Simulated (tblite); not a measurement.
## Molecular dynamics of C$_{5}$H$_{11}$AlS (part 1 of 2)

C$_{5}$H$_{11}$AlS, computed with GFN2-xTB Langevin dynamics, gas phase (tblite 0.8.0).

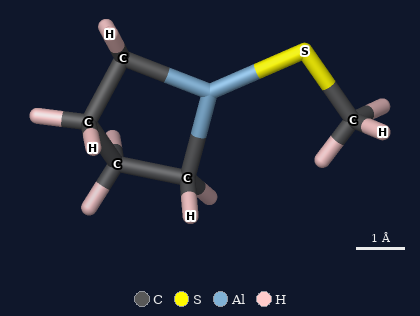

The structure as given in the input (stick view, seen at a tilt). Sticks mark near contacts. Bond lengths as drawn: Al–C 1.99 to 2.00 Å, Al–S 2.20 Å, C–C 1.54 Å, C–H 1.09 to 1.10 Å and C–S 1.84 Å.

### Results in brief

- outcome: finished
- mean temperature over the second half: 335 K
- trajectory: 41 frames kept, 1000 fs
- hardware: 1 CPU thread, shared host
- wall time: 26 s
- peak memory: 0.18 GiB

### Input file
```
{"job": {"kind": "md", "xc": "GFN2-xTB", "basis": "xTB", "temperature": 400, "steps": 2000, "every": 50}, "charge": 0, "multiplicity": 1}
C      3.330277    -0.571786    -0.635828
S      2.767885     1.011854     0.112444
Al     0.605243     0.594136     0.147870
C     -0.379719    -1.023570    -0.485051
C     -1.789272    -0.408174    -0.411673
C     -1.948504     0.466233     0.840440
C     -0.944531     1.635557     0.830378
H      3.810597    -0.344424    -1.582165
H      4.047460    -1.023192     0.042405
H      2.485014    -1.242600    -0.792790
H     -0.206997    -1.428830    -1.487716
H     -0.328486    -1.882354     0.197866
H     -2.560526    -1.184150    -0.415477
H     -1.952900     0.222253    -1.290321
H     -1.766304    -0.160871     1.718167
H     -2.978729     0.828690     0.902887
H     -0.894045     2.101555     1.819659
H     -1.305223     2.415989     0.148073
```

The first line tells a small driver script what to run in tblite; the rest is the geometry in Å.

Launch command:
```bash
OMP_NUM_THREADS=1 python <driver script> task.json out
```

### The program's output
```
t/fs     T/K      E/eV
    0.0   339.3   -560.96298
   25.0   325.0   -560.46520
   50.0   286.3   -560.41636
   75.0   277.1   -560.32270
  100.0   437.7   -560.44174
  125.0   389.6   -560.16683
  150.0   277.6   -560.23808
  175.0   312.3   -560.28717
  200.0   376.3   -560.08393
  225.0   412.2   -560.02154
  250.0   344.1   -560.04329
  275.0   379.2   -560.00565
  300.0   367.5   -559.75503
  325.0   322.2   -559.92265
  350.0   327.2   -560.02773
  375.0   332.4   -560.01563
  400.0   336.6   -560.00098
  425.0   374.3   -559.95996
  450.0   327.3   -560.11898
  475.0   284.3   -559.87134
  500.0   270.0   -559.73774
  525.0   355.0   -559.89551
  550.0   361.1   -560.27175
  575.0   401.3   -560.41020
  600.0   314.7   -560.22332
  625.0   285.9   -560.37973
  650.0   325.0   -560.19893
  675.0   364.6   -560.36850
  700.0   344.7   -560.14434
  725.0   329.3   -560.28638
  750.0   374.2   -560.36091
  775.0   421.0   -560.31917
  800.0   341.9   -559.90066
  825.0   380.4   -559.99397
  850.0   372.3   -559.96613
  875.0   338.2   -559.75154
  900.0   299.7   -559.94610
  925.0   264.5   -559.99264
  950.0   324.3   -560.17757
  975.0   289.9   -560.21475
 1000.0   284.6   -560.21945
```

### Trajectory as extended XYZ (Å, eV, eV/Å), 26 of the 41 frames kept, from step=0 to step=40
```
18
Properties=species:S:1:pos:R:3:forces:R:3 step=0 time_fs=0.0 energy=-560.96298 temperature=339.3
C     3.3303   -0.5718   -0.6358    0.0020   0.0021  -0.0009
S     2.7679    1.0119    0.1124    0.0048   0.0035   0.0006
Al    0.6052    0.5941    0.1479    0.0011  -0.0048   0.0029
C    -0.3797   -1.0236   -0.4851   -0.0016   0.0013  -0.0033
C    -1.7893   -0.4082   -0.4117   -0.0060   0.0016   0.0021
C    -1.9485    0.4662    0.8404   -0.0059  -0.0016   0.0036
C    -0.9445    1.6356    0.8304    0.0012  -0.0030   0.0002
H     3.8106   -0.3444   -1.5822    0.0013   0.0003  -0.0024
H     4.0475   -1.0232    0.0424   -0.0043   0.0014  -0.0005
H     2.4850   -1.2426   -0.7928   -0.0017  -0.0053   0.0028
H    -0.2070   -1.4288   -1.4877    0.0043  -0.0012  -0.0033
H    -0.3285   -1.8824    0.1979   -0.0019   0.0038  -0.0010
H    -2.5605   -1.1842   -0.4155    0.0003  -0.0005   0.0036
H    -1.9529    0.2223   -1.2903    0.0056   0.0022  -0.0003
H    -1.7663   -0.1609    1.7182    0.0043   0.0046   0.0018
H    -2.9787    0.8287    0.9029    0.0002  -0.0006  -0.0034
H    -0.8940    2.1016    1.8197   -0.0023  -0.0022  -0.0064
H    -1.3052    2.4160    0.1481   -0.0013  -0.0014   0.0038
18
Properties=species:S:1:pos:R:3:forces:R:3 step=2 time_fs=50.0 energy=-560.41636 temperature=286.3
C     3.2196   -0.7644   -0.4186    1.4649   0.1211  -0.9259
S     2.8309    0.9228    0.2030   -1.0293  -0.1230  -0.0504
Al    0.5477    0.6908    0.1451    0.5094  -0.4271  -0.2536
C    -0.3679   -1.0351   -0.4965    1.4006   1.6159  -2.3176
C    -1.7956   -0.5731   -0.4909   -0.5308   0.5650   0.6188
C    -1.9948    0.3410    0.7315   -1.5755   0.2424   0.1372
C    -1.1471    1.6274    0.6021    0.2051   0.0919   2.5537
H     2.8641   -0.9379   -1.4441   -0.2938   0.1712   0.3957
H     4.3489   -0.7627   -0.5377   -1.2214  -0.1740   0.5392
H     2.8690   -1.5396    0.2510    0.1239   0.0299   0.0538
H    -0.0419   -1.3326   -1.5454   -0.3512   0.1401   0.8809
H    -0.1517   -1.8545    0.1059   -0.0535  -1.5926   1.1065
H    -2.5161   -1.4018   -0.4866    0.0817   0.1596  -0.0191
H    -2.0254    0.1152   -1.3141    0.1840  -0.5412  -0.2772
H    -1.8311   -0.1720    1.6814    0.7283  -0.1761  -0.0962
H    -3.0892    0.5563    0.8273    0.4974   0.3002  -0.3926
H    -1.2037    2.1464    1.6360    0.3422  -0.6289  -1.0857
H    -1.5604    2.3852   -0.0239   -0.4822   0.2256  -0.8674
18
Properties=species:S:1:pos:R:3:forces:R:3 step=3 time_fs=75.0 energy=-560.32270 temperature=277.1
C     3.1723   -0.8715   -0.1877   -0.9396   0.4901  -0.4301
S     2.7527    0.9146    0.2632    0.1141  -0.3456  -0.1765
Al    0.5489    0.6507    0.0605   -0.0620   1.1512   0.5610
C    -0.2366   -1.0265   -0.5259    0.3085   0.6558  -2.2941
C    -1.6902   -0.5818   -0.4548   -1.2419  -0.5971   0.4726
C    -2.0369    0.3867    0.7337   -0.3914   0.0129  -0.8307
C    -1.1828    1.6826    0.5500    1.0711  -0.3844   2.2598
H     2.4324   -1.1344   -0.9888    0.5619  -0.1703   0.8178
H     4.1681   -0.9130   -0.6473   -0.3217   0.0658   0.6531
H     3.0225   -1.4344    0.7520    0.4035   0.0548  -0.8648
H    -0.0193   -1.2589   -1.6292   -0.1838   0.1307   1.0707
H     0.0635   -1.9037   -0.0195   -0.2596  -1.0968   0.7854
H    -2.3700   -1.4827   -0.4201    0.4262   0.7816   0.0879
H    -1.9472   -0.0376   -1.3781    0.1356  -0.1585   0.2687
H    -1.9322   -0.1260    1.6914    0.5979   0.1282  -0.0201
H    -3.1324    0.5619    0.6679    0.4727   0.2985  -0.0988
H    -1.1646    2.4321    1.4588   -0.1328  -1.5608  -1.1514
H    -1.5809    2.2745   -0.2263   -0.5587   0.5442  -1.1106
18
Properties=species:S:1:pos:R:3:forces:R:3 step=5 time_fs=125.0 energy=-560.16683 temperature=389.6
C     3.0036   -1.0032    0.2399    0.0818   0.9804   0.7515
S     2.7218    0.8387    0.2952   -0.5886  -0.0788   0.1065
Al    0.5378    0.5923    0.1347    0.2368   0.4018  -0.4261
C    -0.1917   -1.1530   -0.5240   -0.4997   0.0001   1.6591
C    -1.6445   -0.6840   -0.5914   -0.1012   0.4392   0.2941
C    -1.7882    0.2927    0.5901   -0.0215  -0.9875  -0.0745
C    -1.1351    1.6489    0.3914   -0.0347   0.4175  -0.8946
H     2.1792   -1.6311   -0.0548   -0.1235   0.1238  -0.4011
H     3.8574   -0.9979   -0.3775    0.7210  -0.7371  -0.8896
H     3.3063   -1.2621    1.2350    0.1471  -0.2718   0.5412
H     0.2026   -1.5035   -1.4184    0.4539  -0.5949  -2.0227
H    -0.1183   -2.0327    0.1450   -0.1516   0.1891   0.1008
H    -2.4221   -1.4477   -0.5964    0.1939  -0.3540   0.3737
H    -1.8122   -0.1361   -1.4942    0.0276   0.5039  -0.7456
H    -1.1872   -0.2012    1.3771   -0.3539  -0.0042   0.3542
H    -2.7793    0.4291    0.9578   -1.0029  -0.2330   0.0666
H    -1.1681    2.0087    1.3933    0.2661   1.0026   1.0073
H    -1.7674    2.3695   -0.2016    0.7493  -0.7972   0.1993
18
Properties=species:S:1:pos:R:3:forces:R:3 step=6 time_fs=150.0 energy=-560.23808 temperature=277.6
C     3.1361   -1.0117    0.4462    0.5255   0.6773   0.7177
S     2.7453    0.8030    0.3510   -0.3354  -0.1652   0.0713
Al    0.5267    0.4779    0.0707    0.5324   0.6991   0.6184
C    -0.2288   -1.2286   -0.6244    0.1892  -0.7393   1.7148
C    -1.6330   -0.6743   -0.6034   -0.1045   1.9435   0.5646
C    -1.9418    0.2263    0.6489   -0.3634   1.0219  -1.4771
C    -1.1311    1.5946    0.4638    0.1114  -2.3015  -2.2334
H     2.1864   -1.4629    0.2136    0.0302  -0.7528  -0.1215
H     3.9398   -1.2027   -0.2582   -0.2481  -0.1213  -0.1102
H     3.5045   -1.2710    1.4635   -0.4373   0.2608  -0.6540
H     0.2069   -1.4220   -1.5848   -0.2362  -0.3335  -0.8838
H    -0.2587   -2.2119   -0.0648    0.3477   0.8227  -0.4412
H    -2.3995   -1.3884   -0.6391   -0.9296  -1.2310  -0.3462
H    -1.7667    0.0669   -1.3870   -0.0534  -0.3220  -0.6694
H    -1.7748   -0.3273    1.5680    0.2526   0.2624   0.1337
H    -3.0207    0.5008    0.5738    0.5097  -0.3976   0.3075
H    -1.3147    2.2079    1.2832   -0.1810   1.2037   1.1362
H    -1.5131    2.0774   -0.5313    0.3902  -0.5272   1.6725
18
Properties=species:S:1:pos:R:3:forces:R:3 step=8 time_fs=200.0 energy=-560.08393 temperature=376.3
C     3.2134   -1.0462    0.6320    0.3189   0.7419   1.1821
S     2.6342    0.7544    0.5387   -0.5368  -0.8236  -0.0778
Al    0.5412    0.4128   -0.2109   -0.1938   0.4227   0.4552
C    -0.3381   -1.3138   -0.6002   -0.9178  -1.3781  -1.1475
C    -1.8357   -0.8602   -0.6018   -0.3994  -0.1568  -0.6750
C    -2.0043    0.2283    0.4629   -1.2241   0.8125  -1.0528
C    -1.1245    1.4925    0.2822    1.4890  -1.1986   1.0501
H     2.4494   -1.8154    0.5320   -0.1254   0.3450  -0.0675
H     3.9186   -1.0684   -0.1685    0.4608  -0.4339  -0.3249
H     3.7367   -1.1576    1.6238   -0.5592   0.1447  -1.0473
H    -0.1352   -1.8425   -1.5808   -0.0385   0.6687   0.5386
H    -0.2876   -2.1808    0.0859    0.2424   0.4824   0.2134
H    -2.5252   -1.7321   -0.3352    0.7782   1.0382  -0.4944
H    -2.1663   -0.4283   -1.5772    0.4167  -0.5564   0.4412
H    -1.7646   -0.3594    1.3083    0.1319   0.2174   1.5654
H    -3.0595    0.6136    0.4851    0.6189  -0.8040   0.2056
H    -0.7013    1.6638    1.3549   -0.9454   0.7422  -1.2981
H    -1.6862    2.3264   -0.1628    0.4839  -0.2642   0.5336
18
Properties=species:S:1:pos:R:3:forces:R:3 step=10 time_fs=250.0 energy=-560.04329 temperature=344.1
C     3.3799   -0.9090    0.6460   -1.2765   0.4812   0.3758
S     2.4514    0.7643    0.5811    1.4340  -0.4504  -0.0257
Al    0.4975    0.3033   -0.2098    0.1944   1.7698   0.5543
C    -0.4003   -1.3270   -0.5331    1.8073  -1.6077  -1.0123
C    -1.7322   -0.7844   -0.7113   -3.1134   1.0103   0.4587
C    -1.9897    0.3086    0.3986    0.1125  -3.2086   0.3274
C    -1.1364    1.4757    0.1255    2.2984  -1.2093   0.5400
H     2.5477   -1.6038    0.8555    0.7201  -0.0740  -0.3495
H     3.9520   -1.1302   -0.2516   -0.3364   0.1784   0.1036
H     4.0199   -0.8441    1.5152    0.0836   0.0619  -0.0238
H    -0.1029   -2.1116   -1.2319   -0.1371   0.0290  -0.4011
H    -0.3982   -1.8309    0.4043    0.0145  -0.7440   1.2171
H    -2.4920   -1.5777   -0.6969   -0.1533   0.0009   0.4447
H    -1.9687   -0.2558   -1.6130    0.5109   0.2533  -1.0259
H    -1.7176   -0.2327    1.3334    0.0219   0.5625  -0.0668
H    -3.0251    0.4990    0.4835   -1.2915   0.4504  -0.1307
H    -1.1629    2.1570    0.9198    0.1339   1.0893   1.3149
H    -1.4727    1.9636   -0.7077   -1.0232   1.4069  -2.3008
18
Properties=species:S:1:pos:R:3:forces:R:3 step=11 time_fs=275.0 energy=-560.00565 temperature=379.2
C     3.4775   -0.7703    0.6510    1.4798   0.3902   1.3279
S     2.5529    0.7667    0.5577   -0.5301   0.7944  -0.1467
Al    0.5049    0.2695   -0.0189    0.2274  -1.6141  -0.3469
C    -0.4586   -1.5672   -0.4904    1.1349   2.5999   1.2920
C    -1.7383   -0.8216   -0.6701   -2.8549   0.0211  -0.3563
C    -1.9523    0.3068    0.3439    0.8672  -0.3465   1.4590
C    -0.9614    1.5233    0.1103   -0.2897  -1.2695   1.0681
H     2.8808   -1.6789    0.6851    0.1163   0.1549  -0.3658
H     4.2486   -0.6773   -0.1261   -0.4243  -0.6564   0.1581
H     4.0039   -0.6264    1.6436   -0.3702  -0.6178  -0.9476
H    -0.2025   -2.0220   -1.3741    0.7952  -1.1226  -2.1586
H    -0.4840   -2.3305    0.2598   -0.3039  -0.3525   0.6730
H    -2.6174   -1.4922   -0.5971    0.1409  -0.2886   0.6431
H    -1.9862   -0.4453   -1.6583    1.0481   0.4255  -0.5801
H    -1.6449   -0.2552    1.2874   -0.0487   1.0176  -0.3702
H    -3.0081    0.5248    0.5353    0.1496   0.4011  -0.5561
H    -0.8227    2.1570    0.9881   -0.2998  -0.1083   0.4990
H    -1.2188    2.2159   -0.6337   -0.8377   0.5718  -1.2918
18
Properties=species:S:1:pos:R:3:forces:R:3 step=13 time_fs=325.0 energy=-559.92265 temperature=322.2
C     3.7694   -0.7863    0.6567   -0.1016  -0.0259  -0.7255
S     2.7352    0.6911    0.5951    0.7983   1.4203   0.2000
Al    0.7532    0.0571    0.2108   -1.6777  -1.4896  -1.0572
C    -0.4175   -1.4851   -0.5988   -0.5008   0.8074   1.4443
C    -1.8225   -0.7580   -0.7151   -0.2957  -1.8359   0.4607
C    -2.0136    0.3079    0.3576   -0.1617  -0.6643  -1.3361
C    -0.8080    1.1654    0.2033   -0.0348   4.0139   0.4150
H     3.1413   -1.5946    0.3146    0.2570  -0.5116  -0.2168
H     4.6421   -0.6042    0.0259   -0.1806  -0.2667   0.1920
H     4.0091   -0.9047    1.6792    0.5880  -0.3454   0.8594
H    -0.0514   -1.8932   -1.5273   -0.2709  -0.3599  -0.2595
H    -0.4983   -2.2859    0.1837   -0.0508   0.2470  -0.7919
H    -2.7300   -1.4309   -0.7665    1.0293  -0.1502   0.6482
H    -1.9701   -0.2440   -1.6085    0.6716   0.8548  -1.9513
H    -2.1875   -0.2102    1.2640    0.3009  -0.0521   1.3169
H    -2.8897    0.8865    0.1155   -0.6398   0.1345   0.0199
H    -0.8823    2.0760    0.8785    0.1445  -0.7735  -0.1280
H    -0.8884    1.7379   -0.8029    0.1247  -1.0029   0.9096
18
Properties=species:S:1:pos:R:3:forces:R:3 step=14 time_fs=350.0 energy=-560.02773 temperature=327.2
C     3.8780   -0.9783    0.7110   -0.3556   1.6711  -0.4253
S     2.8436    0.6881    0.7233   -0.2905  -1.7522  -0.6485
Al    0.7522   -0.0204    0.0847    0.4946   1.7940   0.7551
C    -0.2947   -1.4993   -0.6402    0.9226  -2.0031   0.0090
C    -1.6393   -0.8867   -0.8155   -1.5000   0.7013   1.3322
C    -1.9136    0.2380    0.2986   -0.8504  -0.0634  -2.1988
C    -0.8149    1.3107    0.3799    0.5121   0.1392  -1.6924
H     3.2890   -1.8423    0.4205    0.0098   0.2164  -0.1258
H     4.7590   -0.7868    0.0733   -0.6697  -0.2288   0.3176
H     4.1411   -0.9920    1.7427    0.3876  -0.4071   0.5197
H     0.0415   -2.0513   -1.5668   -0.3018   0.3827   0.7466
H    -0.4692   -2.2918    0.1483    0.6121   0.3328  -0.5392
H    -2.3996   -1.7324   -0.7195    0.4212   1.4145  -0.3280
H    -1.7297   -0.3344   -1.7170   -0.1836  -0.0060  -1.1472
H    -1.8372   -0.3029    1.1789   -0.2646  -0.8337   2.0262
H    -2.9905    0.5771    0.1364    1.3276  -0.0429   0.2620
H    -0.9136    1.9596    1.2221   -0.0649  -0.1669   1.2168
H    -0.8556    2.1365   -0.4004   -0.2067  -1.1481  -0.0799
18
Properties=species:S:1:pos:R:3:forces:R:3 step=16 time_fs=400.0 energy=-560.00098 temperature=336.6
C     3.9032   -1.1973    0.9442   -1.5242   1.9814  -0.7013
S     2.8084    0.4841    0.7439    1.9508  -0.9920   0.5190
Al    0.8583    0.1252   -0.0657   -0.3129   1.0261   0.8345
C    -0.0360   -1.4124   -0.7413   -1.5548  -0.6678  -1.2548
C    -1.4916   -0.7648   -0.9211    2.1140   1.0962   1.9722
C    -1.7275    0.1361    0.3665    0.1726  -2.4028  -0.0074
C    -0.7431    1.2580    0.3761    0.3839   1.0229  -0.4111
H     3.1850   -1.9302    0.6378    0.0856  -0.5435   0.1861
H     4.7079   -1.0728    0.2537    0.2993   0.0087  -0.2794
H     4.2310   -1.1953    1.9567   -0.0742  -0.1500   0.4341
H     0.3308   -1.7842   -1.7134   -0.2085  -0.0251   0.0129
H    -0.1457   -2.3083   -0.1288    0.0604  -0.0271   0.1614
H    -2.2322   -1.5424   -0.8786   -0.3865   0.0763  -0.9104
H    -1.4309    0.0222   -1.6970   -0.5531  -1.1753  -0.2585
H    -1.6439   -0.5547    1.2563   -0.1526   0.7789  -0.6281
H    -2.7078    0.5354    0.2801   -1.1268   0.0804   0.2789
H    -0.8605    1.9171    1.2323    0.3357  -0.2917   0.6944
H    -1.1540    1.9300   -0.3846    0.4912   0.2043  -0.6428
18
Properties=species:S:1:pos:R:3:forces:R:3 step=18 time_fs=450.0 energy=-560.11898 temperature=327.3
C     3.9144   -1.3434    1.1074   -2.4940   0.8331   1.5661
S     2.8958    0.3572    0.8494    0.4909  -1.5052   0.0896
Al    0.7838    0.0313    0.1927    1.1036   0.4010   0.6366
C    -0.1042   -1.2256   -1.0133    1.2530  -0.7517  -0.4484
C    -1.5227   -0.7615   -0.9511   -0.2428   0.8853  -0.6977
C    -1.8001    0.0611    0.2725   -0.0399  -0.1303   1.2926
C    -0.7340    1.2232    0.5124   -2.5503   0.0522   0.2189
H     3.1719   -2.1827    1.0146    0.9209   0.8601  -0.0222
H     4.6654   -1.3252    0.3768    0.7362  -0.0834  -0.6411
H     4.2758   -1.2564    2.1637   -0.2280  -0.1271  -1.1731
H     0.2641   -1.0747   -2.0322    0.1683  -0.1672  -0.1996
H     0.0346   -2.3002   -0.8300   -0.2297   0.0150   0.0335
H    -2.2187   -1.5511   -0.9596   -0.8605  -1.2765  -0.0568
H    -1.7380   -0.1705   -1.8338   -0.0674   0.3351  -0.2933
H    -1.6217   -0.6415    1.0999   -0.1240  -0.0168   0.2666
H    -2.9084    0.2604    0.3204    1.1006   0.6470  -0.0898
H    -1.1385    1.7039    1.4592    0.9141  -0.1089  -1.0134
H    -0.8906    1.9119   -0.3461    0.1493   0.1381   0.5316
18
Properties=species:S:1:pos:R:3:forces:R:3 step=19 time_fs=475.0 energy=-559.87134 temperature=284.3
C     3.7431   -1.2409    1.1401    2.1563  -2.5333   0.2909
S     2.9433    0.2627    0.9665   -1.6928   2.7162  -0.1005
Al    0.8172    0.0374    0.2900   -0.6738  -0.1632  -0.9021
C    -0.0945   -1.1549   -1.1642    0.9546  -0.7737   0.5952
C    -1.5379   -0.7022   -1.0624   -0.8387  -0.2613   1.1621
C    -2.0041    0.0397    0.2841    1.1904   0.5378  -2.2902
C    -0.8709    1.1264    0.5229   -1.5266  -0.1585  -1.1533
H     3.0665   -2.0742    1.0234   -0.2293  -0.3724   0.0953
H     4.4833   -1.3274    0.3058   -0.2054  -0.0191   0.8239
H     4.2581   -1.3381    2.1485   -0.4865   0.2260  -1.1979
H     0.3055   -1.0462   -2.2011   -0.3426  -0.0925   0.6641
H    -0.0222   -2.2604   -0.9174   -0.0412   0.9093  -0.2924
H    -2.2622   -1.4979   -1.2565    0.1849  -0.4450   0.2562
H    -1.7789   -0.0026   -1.8309    0.2618   0.7785  -0.6163
H    -2.1837   -0.5594    1.1319    0.2118  -1.0379   0.7873
H    -3.0001    0.3620   -0.0816    0.4844   0.7417   0.7645
H    -1.0340    1.7483    1.4089   -0.2209   0.0062  -0.2340
H    -1.0604    1.7299   -0.4359    0.8135  -0.0588   1.3473
```

Hardware used: one thread of Arm Neoverse N1. The machine was shared with other jobs.
